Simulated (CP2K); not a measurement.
# CH8BNOSi (SMILES B[Si](C)(N)O) at PM3

Aim: the vertical ionisation energy of CH8BNOSi at PM3, from 2 runs. 

The calculation is run with CP2K 2026.2.

1 further run of the same task is left out (set aside as unsound or not needed).

## (1) The system as given

The species is CH8BNOSi (13 atoms), meant as a singlet with charge 0. SMILES: `B[Si](C)(N)O`. The shape comes from a force field and isn't a relaxed structure. This is one conformer, not always the lowest.

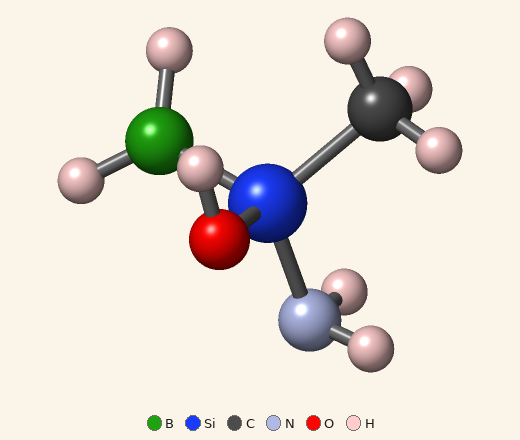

The structure, seen from a chosen angle (boron green, silicon blue, carbon dark grey, nitrogen light blue, oxygen red, hydrogen pink).

## (2) Energy and gradient at PM3

The input, job.inp:

```
&GLOBAL
   PROJECT_NAME job
   RUN_TYPE ENERGY_FORCE
   PRINT_LEVEL MEDIUM
&END GLOBAL

&FORCE_EVAL
   METHOD QS
   &DFT
      &QS
         METHOD PM3
         EPS_DEFAULT 1.0E-10
         &SE
            &COULOMB
               CUTOFF [angstrom] 50
               RC_RANGE [angstrom] 0
            &END COULOMB
            &EXCHANGE
               CUTOFF [angstrom] 50
               RC_RANGE [angstrom] 0
            &END EXCHANGE
         &END SE
      &END QS
      &POISSON
         PERIODIC NONE
         POISSON_SOLVER ANALYTIC
      &END POISSON
      &SCF
         SCF_GUESS ATOMIC
         EPS_SCF 1.0E-07
         MAX_SCF 30
         &OT
            MINIMIZER DIIS
            PRECONDITIONER FULL_ALL
         &END OT
         &OUTER_SCF
            EPS_SCF 1.0E-07
            MAX_SCF 10
         &END OUTER_SCF
      &END SCF
      &PRINT
         &MOMENTS
            PERIODIC F
            REFERENCE COM
            MAX_MOMENT 1
         &END MOMENTS
         &MO_CUBES
            NLUMO 3
            NHOMO -1
            WRITE_CUBE F
         &END MO_CUBES
         &HIRSHFELD OFF
         &END HIRSHFELD
      &END PRINT
   &END DFT
   &SUBSYS
      &CELL
         ABC 11.6 11.8 12.7
         PERIODIC NONE
      &END CELL
      &COORD
         B     -0.387500     1.016800     1.551000
         Si     0.379500    -0.007800     0.138900
         C     -0.772400    -0.041600    -1.366800
         N      0.712600    -1.661300     0.734300
         O      1.897700     0.674300    -0.312600
         H      0.119500     1.223200     2.569600
         H     -1.462700     1.565900     1.362000
         H     -1.675700    -0.475100    -1.078300
         H     -0.897400     1.007700    -1.679500
         H     -0.267300    -0.650100    -2.129200
         H      1.037700    -2.217000    -0.032200
         H     -0.287300    -2.067600     0.941600
         H      1.623700     1.597800    -0.684100
      &END COORD
      &TOPOLOGY
         &CENTER_COORDINATES
         &END CENTER_COORDINATES
      &END TOPOLOGY
   &END SUBSYS
   &PRINT
      &FORCES ON
      &END FORCES
   &END PRINT
&END FORCE_EVAL
```

Launch:

```sh
OMP_NUM_THREADS=1 cp2k.psmp job.inp > job.out
```

The program printed:

```text
CP2K| version string:                                       CP2K version 2026.2
 CP2K| Input file name                                                   job.inp

 GLOBAL| Basis set file name                                           BASIS_SET
 GLOBAL| Potential file name                                           POTENTIAL
 GLOBAL| Coordinate file name                                      __STD_INPUT__
 GLOBAL| Method name                                                        CP2K
 GLOBAL| Project name                                                        job
 GLOBAL| Run type                                                   ENERGY_FORCE
 GLOBAL| FFT library                                                       FFTW3
 GLOBAL| Diagonalization library                                       ScaLAPACK
 GLOBAL| Global print level                                               MEDIUM
 GLOBAL| Total number of message passing processes                             1
 GLOBAL| Number of threads for this process                                    1
 GLOBAL| CPU model name                                                  UNKNOWN

 CELL| Volume [angstrom^3]:                                          1738.376000
 CELL| Vector a [angstrom]:      11.600     0.000     0.000   |a| =    11.600000
 CELL| Vector b [angstrom]:       0.000    11.800     0.000   |b| =    11.800000
 CELL| Vector c [angstrom]:       0.000     0.000    12.700   |c| =    12.700000
 CELL| Angle (b,c), alpha [degree]:                                    90.000000
 CELL| Angle (a,c), beta  [degree]:                                    90.000000
 CELL| Angle (a,b), gamma [degree]:                                    90.000000
 CELL| Numerically orthorhombic:                                             YES
 CELL| Periodicity                                                          NONE

 GENERATE|  Preliminary Number of Bonds generated:                             0
 GENERATE|  Achieved consistency in connectivity generation.

                                   2008 - 2015

 SEMIEMPIRICAL|                             Coulomb Integral cutoff/taper values
 SEMIEMPIRICAL| Cutoff [a.u.]                                             94.486
 SEMIEMPIRICAL| Taper  [a.u.]                                             94.486
 SEMIEMPIRICAL| Range  [a.u.]                                              0.000

 SEMIEMPIRICAL|                            Exchange Integral cutoff/taper values
 SEMIEMPIRICAL| Cutoff [a.u.]                                             94.486
 SEMIEMPIRICAL| Taper  [a.u.]                                             94.486
 SEMIEMPIRICAL| Range  [a.u.]                                              0.000

 ATOMIC KIND INFORMATION

  1. Atomic kind: B                                     Number of atoms:       1

     Orbital Basis Set                                              Boron_STO-6G

       Number of orbital shell sets:                                           2
       Number of orbital shells:                                               2
       Number of primitive Cartesian functions:                               12
       Number of Cartesian basis functions:                                    4
       Number of spherical basis functions:                                    4
       Norm type:                                                              2

     AE Potential information for                                          Boron
       Gaussian exponent of the core charge distribution:               2.974420
       Electronic configuration (s p d ...):                       2   1   0   0

  2. Atomic kind: Si                                    Number of atoms:       1

     Orbital Basis Set                                            Silicon_STO-6G

       Number of orbital shell sets:                                           2
       Number of orbital shells:                                               2
       Number of primitive Cartesian functions:                               12
       Number of Cartesian basis functions:                                    4
       Number of spherical basis functions:                                    4
       Norm type:                                                              2

     AE Potential information for                                        Silicon
       Gaussian exponent of the core charge distribution:               1.623245
       Electronic configuration (s p d ...):                       2   2   0   0

  3. Atomic kind: C                                     Number of atoms:       1

     Orbital Basis Set                                             Carbon_STO-6G

       Number of orbital shell sets:                                           2
       Number of orbital shells:                                               2
       Number of primitive Cartesian functions:                               12
       Number of Cartesian basis functions:                                    4
       Number of spherical basis functions:                                    4
       Norm type:                                                              2

     AE Potential information for                                         Carbon
       Gaussian exponent of the core charge distribution:               3.373250
       Electronic configuration (s p d ...):                       2   2   0   0

  4. Atomic kind: N                                     Number of atoms:       1

     Orbital Basis Set                                           Nitrogen_STO-6G

[... 117 lines left out ...]
  eps_taylor     :   0.10000E-15                  max_taylor     :             4
  ----------------------------------- OT ---------------------------------------

  Step     Update method      Time    Convergence         Total energy    Change
  ------------------------------------------------------------------------------
     1 OT DIIS     0.15E+00    0.0     0.29857992       -25.1384666011 -2.51E+01
     2 OT DIIS     0.15E+00    0.0     0.35912866       -26.4441650389 -1.31E+00
     3 OT DIIS     0.15E+00    0.0     0.25939718       -28.5261326751 -2.08E+00
[... 26 lines of this table left out ...]
    30 OT DIIS     0.15E+00    0.0     0.00186310       -30.4658053343 -4.24E-04

  Leaving inner SCF loop after reaching    30 steps.

  Core-core repulsion energy [eV]:                           1988.84305125243304
  Core Hamiltonian energy [eV]:                             -1286.02568459314307
  Two-electron integral energy [eV]:                        -3063.66818022085727
  Electronic energy [eV]:                                   -2817.85977470357147

  Total energy [eV]:                                         -829.01672345113866

  Atomic reference energy [eV]:                               826.22346546266408
  Heat of formation [kcal/mol]:                               -64.41406455356626

  outer SCF iter =    1 RMS gradient =   0.19E-02 energy =        -30.4658053343

  ----------------------------------- OT ---------------------------------------
  Minimizer      : DIIS                : direct inversion
                                         in the iterative subspace
                                         using   7 DIIS vectors
                                         safer DIIS on
  Preconditioner : FULL_ALL            : diagonalization, state selective
  Precond_solver : DEFAULT
  stepsize       :    0.15000000                  energy_gap     :    0.08000000
  eps_taylor     :   0.10000E-15                  max_taylor     :             4
  ----------------------------------- OT ---------------------------------------

  Step     Update method      Time    Convergence         Total energy    Change
  ------------------------------------------------------------------------------
     1 OT DIIS     0.15E+00    0.0     0.00476038       -30.4661734346 -3.68E-04
     2 OT DIIS     0.15E+00    0.0     0.00280219       -30.4673045014 -1.13E-03
     3 OT DIIS     0.15E+00    0.0     0.00057565       -30.4679230159 -6.19E-04
[... 10 lines of this table left out ...]
    14 OT DIIS     0.15E+00    0.0     0.00000003       -30.4679689614 -3.37E-12

  *** SCF run converged in    14 steps ***

  Core-core repulsion energy [eV]:                           1988.84305125243304
  Core Hamiltonian energy [eV]:                             -1285.15777658502407
  Two-electron integral energy [eV]:                        -3065.52174680898725
  Electronic energy [eV]:                                   -2817.91864998951814

  Total energy [eV]:                                         -829.07559873708476

  Atomic reference energy [eV]:                               826.22346546266408
  Heat of formation [kcal/mol]:                               -65.77176100881296

  outer SCF iter =    2 RMS gradient =   0.29E-07 energy =        -30.4679689614
  outer SCF loop converged in   2 iterations or   44 steps

 POPULATION ANALYSIS

  # Atom   Element   Kind        Atomic population                    Net charge
       1      B         1                 2.834246                      0.165754
       2      Si        2                 3.413146                      0.586854
       3      C         3                 4.378997                     -0.378997
[... 9 lines of this table left out ...]
      13      H         6                 0.815437                      0.184563
 # Total charge                          30.000000                     -0.000000

 SE_DIPOLE| Dipole type                                             non-periodic
 SE_DIPOLE| Moment [a.u.]           0.87520155      -0.09248158       0.53809507
 SE_DIPOLE| Moment [Debye]          2.22454025      -0.23506471       1.36770112
 SE_DIPOLE| Derivative [a.u.]       0.00000000       0.00000000       0.00000000

 *** WARNING in qs_scf_post_se.F:140 :: Printing of MO cube files not ***
 *** implemented for Semi-Empirical method.                           ***

 ENERGY| Total FORCE_EVAL ( QS ) energy [hartree]            -30.467968961355531

 FORCES| Atomic forces [hartree/bohr]
 FORCES|   Atom     x               y               z               |f|
 FORCES|      1 -2.77119048E-02  1.24274701E-02 -8.65487836E-03   3.15800349E-02
 FORCES|      2  1.85038041E-02  9.31197150E-03  4.34999231E-03   2.11666250E-02
 FORCES|      3  4.30616450E-02  1.72680020E-02  2.55017735E-03   4.64649606E-02
[... 10 lines of this table left out ...]
 FORCES| Sum     7.63278329E-16  6.10622664E-16  2.22044605E-16
 FORCES| Total atomic force                                       1.00237600E-15

 MEMORY| Estimated peak process memory [MiB]                                 139

 -------------------------------------------------------------------------------
 ----                             MULTIGRID INFO                            ----
 -------------------------------------------------------------------------------
 total grid count     :          4422              cutoff [a.u.]            1.00

 -------------------------------------------------------------------------------
 -                                                                             -
 -                                T I M I N G                                  -
 -                                                                             -
 -------------------------------------------------------------------------------
 SUBROUTINE                       CALLS  ASD         SELF TIME        TOTAL TIME
                                MAXIMUM       AVERAGE  MAXIMUM  AVERAGE  MAXIMUM
 CP2K                                 1  1.0    0.004    0.004    0.508    0.508
 qs_forces                            1  2.0    0.000    0.000    0.497    0.497
 qs_energies                          1  3.0    0.000    0.000    0.493    0.493
 scf_env_do_scf                       1  4.0    0.000    0.000    0.489    0.489
 scf_env_do_scf_inner_loop           44  5.0    0.002    0.002    0.475    0.475
 qs_scf_new_mos                      44  6.0    0.000    0.000    0.427    0.427
 qs_scf_loop_do_ot                   44  7.0    0.000    0.000    0.427    0.427
 ot_scf_mini                         44  8.0    0.000    0.000    0.407    0.407
 dbcsr_multiply_generic             994 11.3    0.023    0.023    0.373    0.373
 ot_mini                             44  9.0    0.000    0.000    0.285    0.285
 qs_ot_get_derivative                44 10.0    0.000    0.000    0.221    0.221
 make_m2s                          1988 12.3    0.011    0.011    0.157    0.157
 qs_ot_get_derivative_diag           29 11.0    0.001    0.001    0.110    0.110
 multiply_cannon                    994 12.3    0.058    0.058    0.103    0.103
 qs_ot_get_p                         46  8.9    0.000    0.000    0.089    0.089
 -------------------------------------------------------------------------------

 -------------------------------------------------------------------------------
```

Wall time 0.87 s (1 thread of Arm Neoverse N1, shared host); peak memory 0.14 GiB.

[end of part 1 of 2]
